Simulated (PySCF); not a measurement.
# C3H4FNO: excited-state relaxation

What do calculations give for the excited-state relaxation of C3H4FNO (`C=C(F)C(N)=O`)?

Computed with PySCF 2.14.0 and routines of our own; the level stands in each step. Atoms count from 0.

### 1 The system as given

10 atoms, charge 0, multiplicity 1; geometry from: GFN2-xTB.

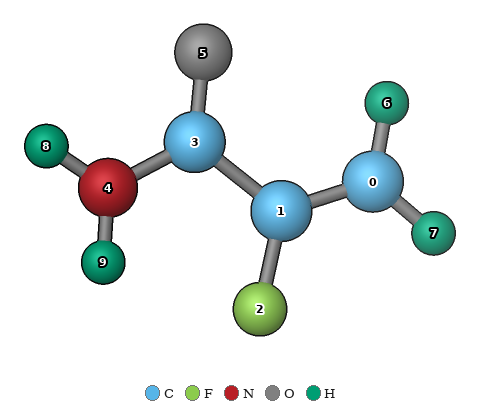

The starting geometry (carbon blue, fluorine green, nitrogen red, oxygen grey, hydrogen teal).

### 2 Optimising the geometry at LC-wPBE/def2-SVP

Job settings and geometry (Å):

```
{"job": {"xc": "LC-wPBE", "basis": "def2-SVP", "grid": 1, "kind": "geom"}, "charge": 0, "multiplicity": 1}
C     -1.805622     0.188595     0.265959
C     -0.545561     0.413418    -0.064172
F     -0.168479     1.598047    -0.607559
C      0.561680    -0.574443     0.119895
N      1.773183    -0.138656    -0.283856
O      0.364325    -1.671897     0.594016
H     -2.063871    -0.762128     0.694316
H     -2.576866     0.923363     0.120318
H      2.565528    -0.751128    -0.190154
H      1.904565     0.779483    -0.671292
```

Started as:

```sh
$ OMP_NUM_THREADS=1 python excited_run.py task.json out
```

One launch serves the whole session: the jobs run in the order shown.

Output:

```text
step   0  E = -346.06526190  max force = 0.012705
step   1  E = -346.06590986  max force = 0.003793
step   2  E = -346.06590060  max force = 0.003361
step   3  E = -346.06597752  max force = 0.000985
step   4  E = -346.06596053  max force = 0.001009
step   5  E = -346.06597327  max force = 0.000343
step   6  E = -346.06597882  max force = 0.000155
optimisation converged
```

Wall time 66 s (1 thread of Intel Xeon Platinum 8259CL at 2.50GHz, shared host); peak memory 0.52 GiB.

Relaxation path:

| step | energy from step 0 (eV) | largest force component (eV/Å) |
| --- | --- | --- |
| 0 | 0.0000 | 0.6533 |
| 1 | -0.0176 | 0.1950 |
| 2 | -0.0174 | 0.1728 |
| 3 | -0.0195 | 0.0507 |
| 4 | -0.0190 | 0.0519 |
| 5 | -0.0194 | 0.0176 |
| 6 | -0.0195 | 0.0080 |

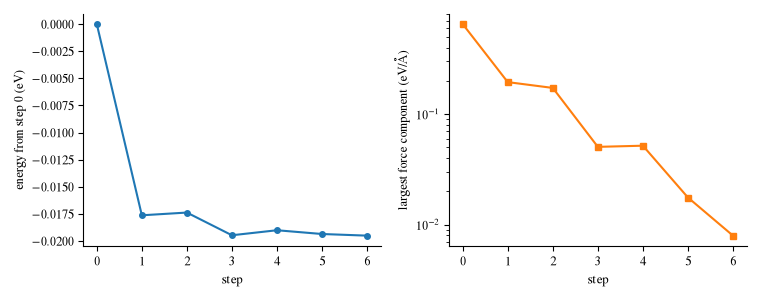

Energy and largest force along the relaxation.

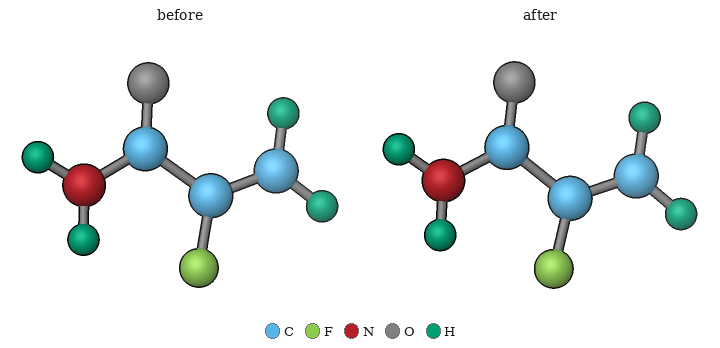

The geometry before (left) and after (right).

Close pairs (by a distance rule), those that changed most:

```
 bond  before (Å)  after (Å)  change (Å)
C0–H6       1.074      1.090      +0.016
C0–H7       1.075      1.090      +0.015
C1–F2       1.357      1.344      -0.013
C1–C3       1.495      1.504      +0.009
N4–H8       1.006      1.011      +0.005
N4–H9       1.005      1.009      +0.004
C3–N4       1.349      1.352      +0.003
C3–O5       1.212      1.211      -0.001
```

The end geometry stands in the next job.

| at the end point | value |
| --- | --- |
| point group (found at 0.08 Å tolerance) | Cs |
| rotational constants (GHz, main isotopes) | 5.515, 3.611, 2.182 |
| dipole moment (D) | 2.37 |

### 3 Excited-state relaxation: TDA LC-wPBE/def2-SVP

Job settings and geometry (Å):

```
{"job": {"kind": "xopt", "state": "S1", "method": "TDA", "freq": false, "xc": "LC-wPBE", "basis": "def2-SVP", "grid": 1}, "charge": 0, "multiplicity": 1}
C     -1.781902     0.251442     0.346428
C     -0.511144     0.432472     0.032990
F     -0.058308     1.574400    -0.511536
C      0.545863    -0.615511     0.250508
N      1.785338    -0.248543    -0.145244
O      0.270718    -1.687462     0.740982
H     -2.062321    -0.706526     0.784527
H     -2.528702     1.027489     0.177135
H      2.540383    -0.909946    -0.025217
H      1.960431     0.660622    -0.547172
```

Level: TDA LC-wPBE/def2-SVP excited-state geometry optimisation, gas phase.

Output:

```text
final grid: 41032 points
cycle   1  E = -345.8537695556  dE =  1.181e+00  |g| = 1.011e+00  |ddm| = 3.437e+00
cycle   2  E = -345.7034642423  dE =  1.503e-01  |g| = 1.420e+00  |ddm| = 2.341e+00
cycle   3  E = -346.0636308151  dE = -3.602e-01  |g| = 9.928e-02  |ddm| = 1.430e+00
cycle   4  E = -346.0652046512  dE = -1.574e-03  |g| = 6.220e-02  |ddm| = 1.221e-01
cycle   5  E = -346.0659353981  dE = -7.307e-04  |g| = 9.374e-03  |ddm| = 5.549e-02
cycle   6  E = -346.0659724080  dE = -3.701e-05  |g| = 3.833e-03  |ddm| = 2.062e-02
cycle   7  E = -346.0659775452  dE = -5.137e-06  |g| = 1.840e-03  |ddm| = 8.836e-03
cycle   8  E = -346.0659787333  dE = -1.188e-06  |g| = 3.975e-04  |ddm| = 4.617e-03
cycle   9  E = -346.0659788144  dE = -8.117e-08  |g| = 1.553e-04  |ddm| = 1.254e-03
cycle  10  E = -346.0659788231  dE = -8.617e-09  |g| = 3.999e-05  |ddm| = 4.172e-04
cycle  11  E = -346.0659788236  dE = -5.589e-10  |g| = 1.813e-05  |ddm| = 9.209e-05
converged SCF energy = -346.0659788236

vertical S1 at the ground-state geometry: 5.2073 eV
step    E(state)/Eh    max force   excitation/eV  root
  0    -345.87322304   0.143847     5.1804      1
  1    -345.89215541   0.027066     3.9992      1
  2    -345.89421375   0.011009     4.0312      1
  3    -345.89519991   0.011866     4.1022      1
  4    -345.89582894   0.004686     3.9974      1
  5    -345.89604908   0.002997     3.9860      1
  6    -345.89625503   0.008122     3.9456      1
  7    -345.89647719   0.004826     3.9387      1
  8    -345.89665772   0.001586     3.8996      1
  9    -345.89667761   0.002276     3.8667      1
 10    -345.89673009   0.000953     3.8879      1
 11    -345.89672403   0.001278     3.8840      1
 12    -345.89673611   0.000344     3.8873      1
optimisation converged
vertical emission 3.8873 eV, adiabatic 4.6053 eV, Stokes shift 1.3200 eV, reorganisation 0.6020 (excited) and 0.7180 eV (ground)
```

Run time: 3.7 min. Hardware: 1 thread of Intel Xeon Platinum 8259CL at 2.50GHz, shared host; peak memory 0.6 GiB.

In short:

| quantity | value |
| --- | --- |
| vertical absorption, S1 | 5.21 eV |
| adiabatic energy, S1 | 4.61 eV |
| vertical emission, S1 | 3.89 eV |
| Stokes shift, S1 | 1.32 eV |
| geometry moved (RMSD), S1 | 0.155 Å |

Bonds of the start that changed most:

```
 bond  start (Å)  end (Å)
C3–O5      1.210    1.309
C1–C3      1.504    1.417
C0–C1      1.321    1.349
C3–N4      1.352    1.375
C1–F2      1.344    1.349
N4–H9      1.009    1.014
```

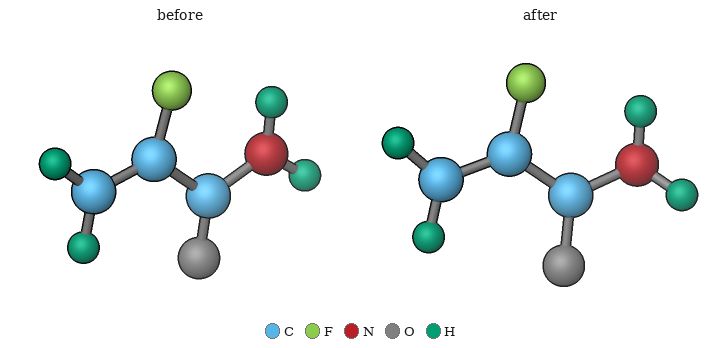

Before and after.

### 4 Excited-state relaxation: UKS LC-wPBE/def2-SVP

Settings changed since step 3:

```diff
@@ -1,2 +1,2 @@
-{"job": {"kind": "xopt", "state": "S1", "method": "TDA", "freq": false, "xc": "LC-wPBE", "basis": "def2-SVP", "grid": 1}, "charge": 0, "multiplicity": 1}
+{"job": {"kind": "xopt", "state": "T1", "method": "UKS", "freq": false, "xc": "LC-wPBE", "basis": "def2-SVP", "grid": 1}, "charge": 0, "multiplicity": 1}
 C     -1.781902     0.251442     0.346428
```

Level: UKS LC-wPBE/def2-SVP excited-state geometry optimisation, gas phase.

Output:

```text
final grid: 41032 points
cycle   1  E = -345.8537695556  dE =  1.181e+00  |g| = 1.011e+00  |ddm| = 3.437e+00
cycle   2  E = -345.7034642423  dE =  1.503e-01  |g| = 1.420e+00  |ddm| = 2.341e+00
cycle   3  E = -346.0636308151  dE = -3.602e-01  |g| = 9.928e-02  |ddm| = 1.430e+00
cycle   4  E = -346.0652046512  dE = -1.574e-03  |g| = 6.220e-02  |ddm| = 1.221e-01
cycle   5  E = -346.0659353981  dE = -7.307e-04  |g| = 9.374e-03  |ddm| = 5.549e-02
cycle   6  E = -346.0659724080  dE = -3.701e-05  |g| = 3.833e-03  |ddm| = 2.062e-02
cycle   7  E = -346.0659775452  dE = -5.137e-06  |g| = 1.840e-03  |ddm| = 8.836e-03
cycle   8  E = -346.0659787333  dE = -1.188e-06  |g| = 3.975e-04  |ddm| = 4.617e-03
cycle   9  E = -346.0659788144  dE = -8.117e-08  |g| = 1.553e-04  |ddm| = 1.254e-03
cycle  10  E = -346.0659788231  dE = -8.617e-09  |g| = 3.999e-05  |ddm| = 4.172e-04
cycle  11  E = -346.0659788236  dE = -5.589e-10  |g| = 1.813e-05  |ddm| = 9.209e-05
converged SCF energy = -346.0659788236

vertical T1 at the ground-state geometry: 3.8354 eV
step    E(state)/Eh    max force   <S^2>
  0    -345.92718260   0.202019    2.0102
  1    -345.95557446   0.033989    2.0141
  2    -345.95572697   0.027273    2.0132
  3    -345.95815786   0.010219    2.0129
  4    -345.95831524   0.002199    2.0129
  5    -345.95833167   0.002338    2.0130
  6    -345.95842494   0.001321    2.0129
  7    -345.95949675   0.011138    2.0123
  8    -345.96111722   0.006884    2.0124
  9    -345.96639477   0.025658    2.0112
 10    -345.97051493   0.038249    2.0102
 11    -345.97662144   0.013605    2.0098
 12    -345.97736525   0.004242    2.0097
 13    -345.97754995   0.003720    2.0095
 14    -345.97765369   0.001771    2.0096
 15    -345.97771219   0.001009    2.0096
 16    -345.97774293   0.000914    2.0097
 17    -345.97774621   0.000620    2.0097
 18    -345.97774535   0.000608    2.0097
 19    -345.97774680   0.000451    2.0097
 20    -345.97774931   0.000319    2.0097
optimisation converged
vertical emission -1.6370 eV, adiabatic 2.4008 eV, Stokes shift 5.4724 eV, reorganisation 1.4345 (excited) and 4.0378 eV (ground)
```

Run time: 5.1 min. Hardware: 1 thread of Intel Xeon Platinum 8259CL at 2.50GHz, shared host; peak memory 0.57 GiB.

From this job:

```
                                     quantity     value
vertical gap at the ground-state geometry, T1   3.84 eV
                         adiabatic energy, T1   2.40 eV
     vertical gap at the relaxed geometry, T1  -1.64 eV
               difference of the two gaps, T1   5.47 eV
                    geometry moved (RMSD), T1   0.598 Å
```

Bonds of the start that changed most:

```csv
bond,start (Å),end (Å)
C0–C1,1.321,1.451
C1–C3,1.504,1.464
C3–O5,1.210,1.218
C3–N4,1.352,1.359
C0–H7,1.090,1.094
C0–H6,1.090,1.094
```

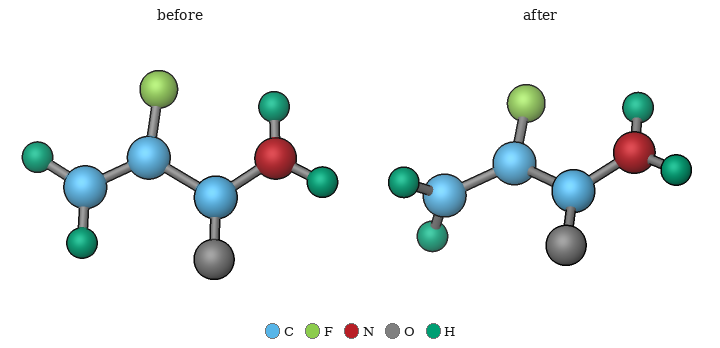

Before and after.

### 5 Outcome

| quantity | value |
| --- | --- |
| point group | Cs |
| rotational constants (main isotopes) | 5.51, 3.61, 2.18 GHz |
| vertical absorption, S1 (step 3, TDA LC-wPBE/def2-SVP) | 5.21 eV |
| adiabatic energy, S1 (step 3, TDA LC-wPBE/def2-SVP) | 4.61 eV |
| vertical emission, S1 (step 3, TDA LC-wPBE/def2-SVP) | 3.89 eV |
| Stokes shift, S1 (step 3, TDA LC-wPBE/def2-SVP) | 1.32 eV |
| vertical gap at the ground-state geometry, T1 (step 4, UKS LC-wPBE/def2-SVP) | 3.84 eV |
| adiabatic energy, T1 (step 4, UKS LC-wPBE/def2-SVP) | 2.40 eV |
| vertical gap at the relaxed geometry, T1 (step 4, UKS LC-wPBE/def2-SVP) | -1.64 eV |
| difference of the two gaps, T1 (step 4, UKS LC-wPBE/def2-SVP) | 5.47 eV |

In words: The optimisation took 6 steps and gained 0.020 eV; among the close pairs (by a distance rule), C0–H6 changed most, from 1.074 to 1.090 Å. Where no frequencies were run, the relaxed excited state may be a saddle. In step 3 (excited-state relaxation), among the bonds C3–O5 changes most, from 1.210 to 1.309 Å. In step 4 the harmonic model is doubtful. In step 4 the gap at the relaxed geometry is under 0.8 eV (below zero), where a single closed-shell reference fails, so that gap and differences built on it are unreliable. In step 4 (excited-state relaxation), among the bonds C0–C1 changes most, from 1.321 to 1.451 Å. The atoms move far more than that, so angles or torsions carry the main change. ΔSCF (UKS) and response values aren't on one footing and may follow different states, so their differences aren't method errors alone, and singlets and triplets from the two don't rank.
